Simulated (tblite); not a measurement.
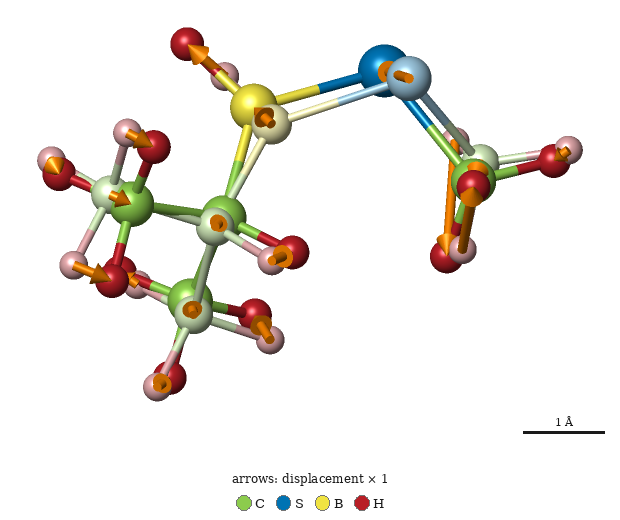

This is a relaxation of C₄H₁₁BS. The starting structure is drawn faded, the final one solid; orange arrows show the displacements, at their true length. The two geometries are superimposed by the best rigid fit.

The picture is a ball-and-stick view, seen at a tilt.

Method: tblite, GFN2-xTB geometry optimisation, gas phase. 

> What happened in the run?

The atom that moves furthest after the best rigid fit is an H atom (1.73 Å). By element the largest moves are H 1.73 Å, S 1.36 Å, C 0.46 Å, B 0.42 Å. Some distances before and after: B–S 1.871 → 1.756 Å, C–H 1.117 → 1.088 Å, B–H 1.187 → 1.170 Å, C–C 1.527 → 1.540 Å. Bond angles that change, for instance: C–S–B 94.6° → 106.2°, S–B–H 119.7° → 114.2°, B–C–H 108.1° → 112.2°. Groups turn about B–S by about 90°, B–C by about 25°. Over 163 geometry steps the energy falls by 81.3 kJ/mol. Cost: 1.4 s on 1 thread of Arm Neoverse N1, with other jobs on the host.
